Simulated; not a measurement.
## A homologous series of junctions, from (CH2)3 chain with thiolate ends, between Au (111) faces with adatoms

Aim: the decay constant of the conductance with molecular length.

Calculated with an electronic-structure code; DFT PBE, plane waves, PAW; relaxation of a junction, electrodes held but for their tips, in the first sound run; inputs show where later runs differ.

### Step 1. The starting structure

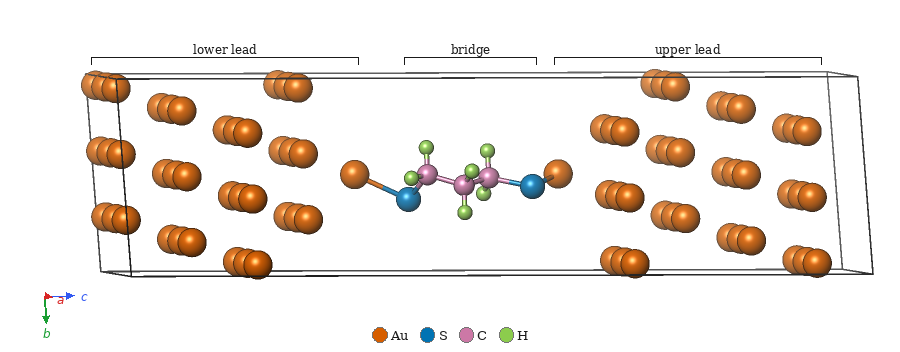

Start, viewed from the side, with the c axis across the page; gold orange, sulfur blue, carbon pink, hydrogen green.

The cell holds 85 atoms: 74 Au, 2 S, 3 C and 6 H. Its edges and angles: a = 8.825 Å, b = 8.825 Å, c = 29.326 Å, α = 90.0°, β = 90.0°, γ = 60.0°. Electrodes: Au (111) 3x3 face with an adatom; the apex atoms were set 8.046 Å apart; the free molecule is SCCCS. Regions: lower lead, 37 atoms (37 Au); bridge, 11 atoms (2 S, 3 C and 6 H); upper lead, 37 atoms (37 Au). The structure is stacked along c, and the current runs across the ab planes.

### Step 2. Relaxation of the scattering region, 85 atoms, molecule alkane C3, thiolate ends, units 3

The bridge and the electrodes' tips relax, while 72 atoms stay at the lead's spacing, so that the ends still repeat as a lead.

input.yaml

```yaml
crystal:
  lattice:
    - [8.8246926292, 0.0, 0.0]
    - [4.4123463146, 7.6424079975, 0.0]
    - [0.0, 0.0, 29.3259163328]
  atoms:
    - { symbol: Au, position: [0.722222222, 0.722222222, 0.0] }
    - { symbol: Au, position: [0.722222222, 0.055555556, 0.0] }
    - { symbol: Au, position: [0.722222222, 0.388888889, 0.0] }
    - { symbol: Au, position: [0.055555556, 0.722222222, 0.0] }
    - { symbol: Au, position: [0.055555556, 0.055555556, 0.0] }
    - { symbol: Au, position: [0.055555556, 0.388888889, 0.0] }
    - { symbol: Au, position: [0.388888889, 0.722222222, 0.0] }
    - { symbol: Au, position: [0.388888889, 0.055555556, 0.0] }
    - { symbol: Au, position: [0.388888889, 0.388888889, 0.0] }
    - { symbol: Au, position: [0.833333333, 0.833333333, 0.081899474] }
    - { symbol: Au, position: [0.833333333, 0.166666667, 0.081899474] }
    - { symbol: Au, position: [0.833333333, 0.5, 0.081899474] }
    - { symbol: Au, position: [0.166666667, 0.833333333, 0.081899474] }
    - { symbol: Au, position: [0.166666667, 0.166666667, 0.081899474] }
    - { symbol: Au, position: [0.166666667, 0.5, 0.081899474] }
    - { symbol: Au, position: [0.5, 0.833333333, 0.081899474] }
    - { symbol: Au, position: [0.5, 0.166666667, 0.081899474] }
    - { symbol: Au, position: [0.5, 0.5, 0.081899474] }
    - { symbol: Au, position: [0.944444444, 0.944444444, 0.163798948] }
    - { symbol: Au, position: [0.944444444, 0.277777778, 0.163798948] }
    - { symbol: Au, position: [0.944444444, 0.611111111, 0.163798948] }
    - { symbol: Au, position: [0.277777778, 0.944444444, 0.163798948] }
    - { symbol: Au, position: [0.277777778, 0.277777778, 0.163798948] }
    - { symbol: Au, position: [0.277777778, 0.611111111, 0.163798948] }
    - { symbol: Au, position: [0.611111111, 0.944444444, 0.163798948] }
    - { symbol: Au, position: [0.611111111, 0.277777778, 0.163798948] }
    - { symbol: Au, position: [0.611111111, 0.611111111, 0.163798948] }
    - { symbol: Au, position: [0.055555556, 0.055555556, 0.245698422] }
    - { symbol: Au, position: [0.055555556, 0.388888889, 0.245698422] }
    - { symbol: Au, position: [0.055555556, 0.722222222, 0.245698422] }
    - { symbol: Au, position: [0.388888889, 0.055555556, 0.245698422] }
    - { symbol: Au, position: [0.388888889, 0.388888889, 0.245698422] }
    - { symbol: Au, position: [0.388888889, 0.722222222, 0.245698422] }
    - { symbol: Au, position: [0.722222222, 0.055555556, 0.245698422] }
    - { symbol: Au, position: [0.722222222, 0.388888889, 0.245698422] }
    - { symbol: Au, position: [0.722222222, 0.722222222, 0.245698422] }
    - { symbol: Au, position: [0.5, 0.5, 0.321864932] }
    - { symbol: S, position: [0.45962291, 0.627614169, 0.393512316] }
    - { symbol: C, position: [0.685133943, 0.497360803, 0.412351187] }
    - { symbol: C, position: [0.716823718, 0.55073213, 0.459412649] }
    - { symbol: C, position: [0.620914761, 0.515410522, 0.49762069] }
    - { symbol: S, position: [0.685307294, 0.55860117, 0.552815062] }
    - { symbol: H, position: [0.720918907, 0.359329408, 0.412236185] }
    - { symbol: H, position: [0.767905647, 0.513244741, 0.387217654] }
    - { symbol: H, position: [0.680162616, 0.689343073, 0.459121402] }
    - { symbol: H, position: [0.8583229, 0.475752967, 0.465803723] }
    - { symbol: H, position: [0.479039006, 0.598753962, 0.494497803] }
    - { symbol: H, position: [0.652011949, 0.378793587, 0.497039641] }
    - { symbol: Au, position: [0.5, 0.5, 0.596235594] }
    - { symbol: Au, position: [0.277777778, 0.277777778, 0.672402104] }
    - { symbol: Au, position: [0.277777778, 0.611111111, 0.672402104] }
    - { symbol: Au, position: [0.277777778, 0.944444444, 0.672402104] }
    - { symbol: Au, position: [0.611111111, 0.277777778, 0.672402104] }
    - { symbol: Au, position: [0.611111111, 0.611111111, 0.672402104] }
    - { symbol: Au, position: [0.611111111, 0.944444444, 0.672402104] }
    - { symbol: Au, position: [0.944444444, 0.277777778, 0.672402104] }
    - { symbol: Au, position: [0.944444444, 0.611111111, 0.672402104] }
    - { symbol: Au, position: [0.944444444, 0.944444444, 0.672402104] }
    - { symbol: Au, position: [0.388888889, 0.388888889, 0.754301578] }
    - { symbol: Au, position: [0.388888889, 0.722222222, 0.754301578] }
    - { symbol: Au, position: [0.388888889, 0.055555556, 0.754301578] }
    - { symbol: Au, position: [0.722222222, 0.388888889, 0.754301578] }
    - { symbol: Au, position: [0.722222222, 0.722222222, 0.754301578] }
    - { symbol: Au, position: [0.722222222, 0.055555556, 0.754301578] }
    - { symbol: Au, position: [0.055555556, 0.388888889, 0.754301578] }
    - { symbol: Au, position: [0.055555556, 0.722222222, 0.754301578] }
    - { symbol: Au, position: [0.055555556, 0.055555556, 0.754301578] }
    - { symbol: Au, position: [0.5, 0.5, 0.836201052] }
    - { symbol: Au, position: [0.5, 0.833333333, 0.836201052] }
    - { symbol: Au, position: [0.5, 0.166666667, 0.836201052] }
    - { symbol: Au, position: [0.833333333, 0.5, 0.836201052] }
    - { symbol: Au, position: [0.833333333, 0.833333333, 0.836201052] }
    - { symbol: Au, position: [0.833333333, 0.166666667, 0.836201052] }
    - { symbol: Au, position: [0.166666667, 0.5, 0.836201052] }
    - { symbol: Au, position: [0.166666667, 0.833333333, 0.836201052] }
    - { symbol: Au, position: [0.166666667, 0.166666667, 0.836201052] }
    - { symbol: Au, position: [0.611111111, 0.611111111, 0.918100526] }
    - { symbol: Au, position: [0.611111111, 0.944444444, 0.918100526] }
    - { symbol: Au, position: [0.611111111, 0.277777778, 0.918100526] }
    - { symbol: Au, position: [0.944444444, 0.611111111, 0.918100526] }
    - { symbol: Au, position: [0.944444444, 0.944444444, 0.918100526] }
    - { symbol: Au, position: [0.944444444, 0.277777778, 0.918100526] }
    - { symbol: Au, position: [0.277777778, 0.611111111, 0.918100526] }
    - { symbol: Au, position: [0.277777778, 0.944444444, 0.918100526] }
    - { symbol: Au, position: [0.277777778, 0.277777778, 0.918100526] }
kpoints:
  mp_grid: { grid: [2, 2, 1] }
scf:
  occupations: { method: fermi_dirac, width: 0.1 }
hamiltonian:
  xc: pbe
relax:
  constraints:
    - { sites: [0, 1, 2, 3, 4, 5, 6, 7, 8, 9, 10, 11, 12, 13, 14, 15, 16, 17, 18, 19, 20, 21, 22, 23, 24, 25, 26, 27, 28, 29, 30, 31, 32, 33, 34, 35, 49, 50, 51, 52, 53, 54, 55, 56, 57, 58, 59, 60, 61, 62, 63, 64, 65, 66, 67, 68, 69, 70, 71, 72, 73, 74, 75, 76, 77, 78, 79, 80, 81, 82, 83, 84] }
  f_tol: 0.05
  max_steps: 35
```

Command:

```
$ dft run input.yaml --threads 16 --pin off --max-ram 61440MiB --backend cuda --events-out ev --progress --plain --runs-dir out --max-vram 78GiB
```

Numbers of over 12 decimals in the logs are rounded to 6 here.

The program printed:

```text
Engine: dft, aarch64-unknown-linux-gnu
Pseudopotentials: kind: paw
Pseudopotential: Au, paw, valence charge 19, recommended cutoff 420 eV (normal), Au.paw
Pseudopotential: S, paw, valence charge 6, recommended cutoff 420 eV (normal), S.paw
Pseudopotential: C, paw, valence charge 4, recommended cutoff 420 eV (normal), C.paw
Pseudopotential: H, paw, valence charge 1, recommended cutoff 420 eV (normal), H.paw
Functional definition: PBE
  parameter kappa = 0.804
  parameter beta = 0.066725
  exchange = pbe_x(kappa = kappa, mu = beta*pi^2/3)
  correlation = pbe_c(beta = beta)
[...]
Crystal: 85 atoms, lattice volume = 1977.796 Å³
Basis set: ecut = 420 eV, 38733 PW (Γ), exchange–correlation on 120×120×400 points (8 copies of the dense FFT grid, shifted against one another)
Bands: 862, of which v1, the nominal top of the filled ones, is band 718 counted from 1 (717 counted from 0)
Symmetry: 1 space group operations
Space group: P1 (ITA 1), of the structure as read, at distance tolerance 1.3e-4 Å
k-points: 4
Non-local potential: Au, projectors of the file, l = 0: 3, l = 1: 2, l = 2: 2, l = 3: 1
Non-local potential: S, projectors of the file, l = 0: 2, l = 1: 2, l = 2: 2
Non-local potential: C, projectors of the file, l = 0: 2, l = 1: 2, l = 2: 1
Non-local potential: H, projectors of the file, l = 0: 2, l = 1: 1
PAW form: soft (Blöchl's): semilocal exchange-correlation on the pseudo side does not see the compensation charge
PAW one-centre angular grid: Au, 590 points (default); XC on 64 Gauss nodes
PAW one-centre angular grid: S, 110 points (default); XC on 64 Gauss nodes
PAW one-centre angular grid: C, 110 points (default); XC on 64 Gauss nodes
PAW one-centre angular grid: H, 110 points (default); XC on 64 Gauss nodes
Initial density: superposition of atomic densities (neutral atoms: chi_scale 0, normalization atom), corrected by the library's trained network
Initial wavefunctions: pseudopotential atomic-orbital guess
[...]
Functional: x = pbe(κ = 0.804, μ = 0.219515), c = pbe(β = 0.066725)
SCF iter   1: F=—  HF=-975695.275626 eV  |F-HF|=—  |Δ(HF+E_count)|=         —  Δρ=4.91e-3  dr2=2.08e1  ethr=1.77e-3  ⟨swp⟩=5.8  Hψ=12780  notcnv=0  defer=245
preconditioner: auto → LDOS  [metal: Δε(μ)=0.102 eV  Ē_g=9.190 eV  σ=0.100 eV  W_gap=0.24  n_scr=600 (ndim 8)  ℏωp=24.3 eV  f_vac=0.263  D(μ)=39.96/eV (n_scr^D=238)  β→1.0]
SCF iter   2: F=—  HF=-975695.720270 eV  |F-HF|=—  |Δ(HF+E_count)|=   4.45e-1  Δρ=1.41e-2  dr2=4.01e1  ethr=1.45e-3  ⟨swp⟩=1.2  Hψ=3970  notcnv=0  defer=387
[...]
SCF iter   8: F=-975694.718581 eV  HF=-975694.718599 eV  |F-HF|=1.84e-5  |Δ(HF+E_count)|=   5.85e-5  Δρ=2.19e-5  dr2=2.31e-5  ethr=4.35e-9  ⟨swp⟩=3.0  Hψ=12372  notcnv=0
SCF 1 converged in 8 iterations: F = -975694.718581 eV  dr2 = 2.31e-5
  greatest PAW one-centre occupation: 1.000 electrons in one spin orbital (limit 2), on the Au atom at site 50 (counted from 0), in its partial waves of l = 0
relax step   1: F+E_penalty+E_count = -975694.71858088 eV  Δ(F+E_penalty+E_count) = +0.000e0 eV  max|allowed force component| = 6.853e-1 eV/Å  Δτ_max = 0.0000 Å  (8 SCF iters, dr2 threshold 6.25e-5 eV, accepted)
[...]
preconditioner: auto → LDOS  [metal: Δε(μ)=0.078 eV  Ē_g=9.308 eV  σ=0.100 eV  W_gap=0.19  n_scr=600 (ndim 8)  ℏωp=24.3 eV  f_vac=0.265  D(μ)=38.65/eV (n_scr^D=226)  β→1.0]
[...]
SCF 2 converged in 6 iterations: F = -975694.845026 eV  dr2 = 6.71e-6
  greatest PAW one-centre occupation: 1.000 electrons in one spin orbital (limit 2), on the Au atom at site 8 (counted from 0), in its partial waves of l = 0
relax step   2: F+E_penalty+E_count = -975694.84502648 eV  Δ(F+E_penalty+E_count) = -1.264e-1 eV  max|allowed force component| = 1.122e0 eV/Å  Δτ_max = 0.1915 Å  (6 SCF iters, dr2 threshold 2.94e-5 eV, accepted)
[...]
SCF 3 converged in 5 iterations: F = -975694.953313 eV  dr2 = 1.84e-5
relax step   3: F+E_penalty+E_count = -975694.95331300 eV  Δ(F+E_penalty+E_count) = -1.083e-1 eV  max|allowed force component| = 2.773e-1 eV/Å  Δτ_max = 0.1331 Å  (5 SCF iters, dr2 threshold 7.86e-5 eV, accepted)
[...]
relax step   4: F+E_penalty+E_count = -975694.97725045 eV  Δ(F+E_penalty+E_count) = -2.394e-2 eV  max|allowed force component| = 1.055e-1 eV/Å  Δτ_max = 0.1369 Å  (6 SCF iters, dr2 threshold 4.81e-6 eV, accepted)
[...]
relax step   9: F+E_penalty+E_count = -975695.02209346 eV  Δ(F+E_penalty+E_count) = -5.173e-3 eV  max|allowed force component| = 3.357e-1 eV/Å  Δτ_max = 0.1079 Å  (5 SCF iters, dr2 threshold 1.00e-4 eV, accepted)
[...]
relax step  14: F+E_penalty+E_count = -975695.04175709 eV  Δ(F+E_penalty+E_count) = -2.622e-3 eV  max|allowed force component| = 1.220e-1 eV/Å  Δτ_max = 0.1951 Å  (6 SCF iters, dr2 threshold 1.34e-5 eV, accepted)
[...]
relax step  19: F+E_penalty+E_count = -975695.05059373 eV  Δ(F+E_penalty+E_count) = -1.743e-3 eV  max|allowed force component| = 6.736e-2 eV/Å  Δτ_max = 0.0666 Å  (5 SCF iters, dr2 threshold 4.91e-6 eV, accepted)
[...]
relax step  24: F+E_penalty+E_count = -975695.05572864 eV  Δ(F+E_penalty+E_count) = -1.205e-3 eV  max|allowed force component| = 2.556e-2 eV/Å  Δτ_max = 0.1003 Å  (7 SCF iters, accepted)
[...]
SCF 27 converged in 7 iterations: F = -975695.058648 eV  dr2 = 4.77e-8
[...]
relax step  29: F+E_penalty+E_count = -975695.06838408 eV  Δ(F+E_penalty+E_count) = -5.140e-3 eV  max|allowed force component| = 1.540e-1 eV/Å  Δτ_max = 0.1938 Å  (8 SCF iters, accepted)
[...]
SCF 32 converged in 5 iterations: F = -975695.082075 eV  dr2 = 4.37e-6
[...]
- { symbol: Au, position: [0.277778, 0.277777778, 0.163798948] }
    - { symbol: Au, position: [0.277778, 0.611111111, 0.163798948] }
    - { symbol: Au, position: [0.611111, 0.944444, 0.163798948] }
    - { symbol: Au, position: [0.611111, 0.277777778, 0.163798948] }
    - { symbol: Au, position: [0.611111111, 0.611111111, 0.163798948] }
    - { symbol: Au, position: [0.055555556, 0.055556, 0.245698] }
    - { symbol: Au, position: [0.055556, 0.388889, 0.245698] }
    - { symbol: Au, position: [0.055556, 0.722222222, 0.245698] }
    - { symbol: Au, position: [0.388889, 0.055556, 0.245698] }
    - { symbol: Au, position: [0.388889, 0.388889, 0.245698] }
    - { symbol: Au, position: [0.388889, 0.722222222, 0.245698] }
    - { symbol: Au, position: [0.722222222, 0.055556, 0.245698] }
    - { symbol: Au, position: [0.722222, 0.388889, 0.245698] }
    - { symbol: Au, position: [0.722222, 0.722222222, 0.245698] }
    - { symbol: Au, position: [0.490736, 0.499230, 0.320095] }
    - { symbol: S, position: [0.456068, 0.388212, 0.386993] }
    - { symbol: C, position: [0.675432, 0.247600, 0.410870] }
    - { symbol: C, position: [0.715857, 0.335469, 0.450285] }
    - { symbol: C, position: [0.586423, 0.379017, 0.489507] }
    - { symbol: S, position: [0.608968, 0.523175, 0.530028] }
    - { symbol: H, position: [0.676814, 0.128379, 0.422499] }
    - { symbol: H, position: [0.773037, 0.209820, 0.383701] }
    - { symbol: H, position: [0.710252, 0.455747, 0.437811] }
    - { symbol: H, position: [0.850297, 0.248072, 0.462377] }
    - { symbol: H, position: [0.451611, 0.447850, 0.476214] }
    - { symbol: H, position: [0.607747, 0.259616, 0.506803] }
    - { symbol: Au, position: [0.499307, 0.500767, 0.598249] }
    - { symbol: Au, position: [0.277778, 0.277777778, 0.672402104] }
    - { symbol: Au, position: [0.277778, 0.611111111, 0.672402104] }
    - { symbol: Au, position: [0.277778, 0.944444, 0.672402104] }
    - { symbol: Au, position: [0.611111, 0.277777778, 0.672402104] }
    - { symbol: Au, position: [0.611111111, 0.611111111, 0.672402104] }
    - { symbol: Au, position: [0.611111, 0.944444, 0.672402104] }
    - { symbol: Au, position: [0.944444, 0.277777778, 0.672402104] }
    - { symbol: Au, position: [0.944444, 0.611111111, 0.672402104] }
    - { symbol: Au, position: [0.944444444, 0.944444, 0.672402104] }
    - { symbol: Au, position: [0.388889, 0.388889, 0.754301578] }
    - { symbol: Au, position: [0.388889, 0.722222222, 0.754301578] }
    - { symbol: Au, position: [0.388889, 0.055556, 0.754301578] }
    - { symbol: Au, position: [0.722222, 0.388889, 0.754301578] }
    - { symbol: Au, position: [0.722222, 0.722222222, 0.754301578] }
    - { symbol: Au, position: [0.722222222, 0.055556, 0.754301578] }
    - { symbol: Au, position: [0.055556, 0.388889, 0.754301578] }
    - { symbol: Au, position: [0.055556, 0.722222222, 0.754301578] }
    - { symbol: Au, position: [0.055555556, 0.055556, 0.754301578] }
    - { symbol: Au, position: [0.500000, 0.500000, 0.836201052] }
    - { symbol: Au, position: [0.500000, 0.833333, 0.836201052] }
    - { symbol: Au, position: [0.500000, 0.166667, 0.836201052] }
    - { symbol: Au, position: [0.833333, 0.500000, 0.836201052] }
    - { symbol: Au, position: [0.833333333, 0.833333, 0.836201052] }
    - { symbol: Au, position: [0.833333, 0.166667, 0.836201052] }
    - { symbol: Au, position: [0.166667, 0.500000, 0.836201052] }
    - { symbol: Au, position: [0.166667, 0.833333, 0.836201052] }
    - { symbol: Au, position: [0.166667, 0.166667, 0.836201052] }
    - { symbol: Au, position: [0.611111111, 0.611111111, 0.918100526] }
    - { symbol: Au, position: [0.611111, 0.944444, 0.918100526] }
    - { symbol: Au, position: [0.611111, 0.277777778, 0.918100526] }
    - { symbol: Au, position: [0.944444, 0.611111111, 0.918100526] }
    - { symbol: Au, position: [0.944444444, 0.944444, 0.918100526] }
    - { symbol: Au, position: [0.944444, 0.277777778, 0.918100526] }
    - { symbol: Au, position: [0.277778, 0.611111111, 0.918100526] }
    - { symbol: Au, position: [0.277778, 0.944444, 0.918100526] }
    - { symbol: Au, position: [0.277778, 0.277777778, 0.918100526] }
```

Wall time 61 s (1 × NVIDIA GB200 with 16 threads of Arm Neoverse V2, shared host); peak memory 1.8 GiB.

Step by step (22 of 33):

| step | energy less that of the first step (eV) | largest force component (eV/Å) |
| --- | --- | --- |
| 1 | 0.0000 | 0.6853 |
| 3 | -0.2347 | 0.2773 |
| 4 | -0.2587 | 0.1055 |
| 6 | -0.2836 | 0.1471 |
| 7 | -0.2927 | 0.2514 |
| 9 | -0.3035 | 0.3357 |
| 10 | -0.3098 | 0.2779 |
| 12 | -0.3171 | 0.1688 |
| 13 | -0.3206 | 0.1398 |
| 15 | -0.3250 | 0.1311 |
| 16 | -0.3270 | 0.1006 |
| 18 | -0.3303 | 0.0839 |
| 19 | -0.3320 | 0.0674 |
| 21 | -0.3345 | 0.1182 |
| 22 | -0.3359 | 0.0415 |
| 24 | -0.3371 | 0.0256 |
| 25 | -0.3376 | 0.1199 |
| 27 | -0.3401 | 0.0300 |
| 28 | -0.3447 | 0.0899 |
| 30 | -0.3517 | 0.2664 |
| 31 | -0.3586 | 0.1362 |
| 33 | -0.3635 | 0.0210 |

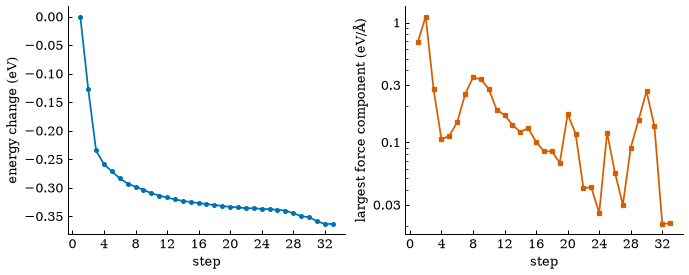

Energy and largest force along the relaxation.

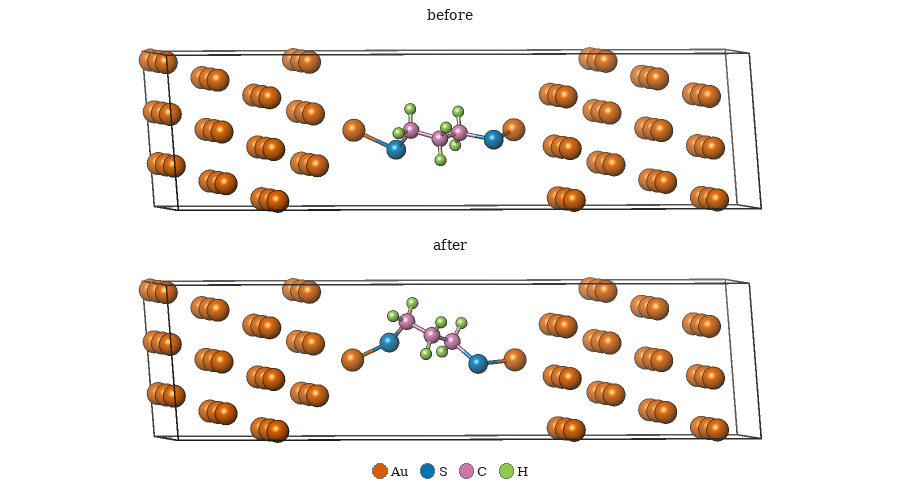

The structure before and after the relaxation, drawn at the same scale.

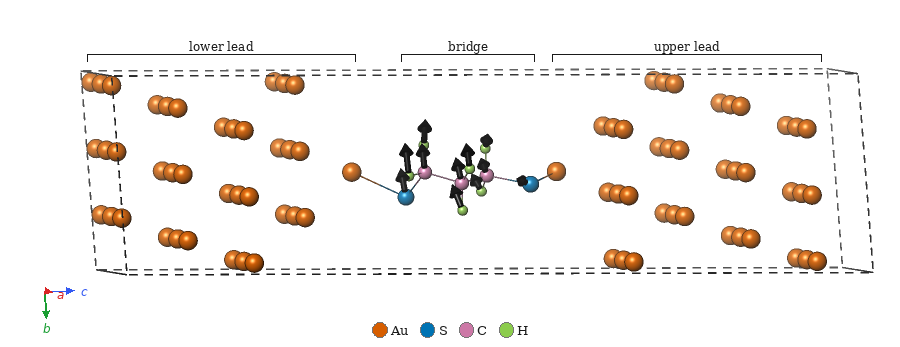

Displacements in the relaxation, scaled; the longest in the cell stands for 2.66 Å.

The atoms that moved most (Å):

| atom | dx | dy | dz | length |
| --- | --- | --- | --- | --- |
| H44 | -1.294 | -2.319 | -0.103 | 2.657 |
| H43 | -1.408 | -1.765 | 0.301 | 2.278 |
| C39 | -1.188 | -1.909 | -0.043 | 2.249 |
| S38 | -1.088 | -1.830 | -0.191 | 2.137 |
| H46 | -1.075 | -1.740 | -0.100 | 2.048 |
| H45 | -0.765 | -1.785 | -0.625 | 2.040 |
| C40 | -0.958 | -1.645 | -0.268 | 1.923 |
| H47 | -0.908 | -1.153 | -0.536 | 1.563 |

Numbers from this step:

```
energy at zero smearing : -975694.4444 eV
```

The largest force component on a free atom ends at 0.021 eV/Å, under the limit of 0.05. The apex atoms end 8.16 Å apart, and their nearest bridge atoms lie at 2.28 Å (Au–S) and 2.27 Å (Au–S).

(Part 1 of 4 ends here.)

[Logs are printed without paths, hosts, clocks, repeated set-up lines and the standing remarks that a program may print on its own settings, such as how far it seeks lower states.]

[Hosts, paths, dates, database ids (printed as entryN), source tags and the programs' standing remarks are cut or masked in the printed files.]
